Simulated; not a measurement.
# Band structure of ScBr₃ monolayer

ScBr₃ monolayer, a = 6.665 Å in the plane. The plot shows bands taken from a PBE calculation by the program (a plane-wave cutoff of 420 eV and 6 × 6 × 1 k-points). Zero is the top of the valence band.

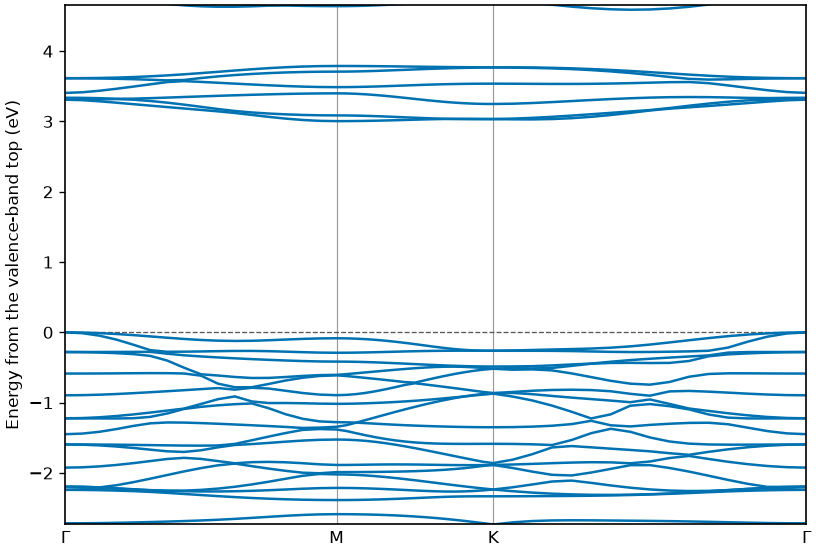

On the lines shown, the highest filled state is at Γ, the lowest empty one at M. That makes an indirect gap of 3.00 eV. Vertical transitions start at 3.09 eV, at M. The top valence bands (16 of them) reach down to −2.4 eV. Gaps from PBE tend to fall short of measured ones, often by a third or more. The run leaves out spin–orbit coupling, which splits some of these bands by up to a few tenths of an eV.

Measured cost: 14 s on 4 threads of AMD EPYC 7R43 (Zen 3), shared host (SCF, bands and DOS, PBE-D3(BJ), ScBr3, 8 atoms, k-mesh 6×6×1, cutoff 420 eV).
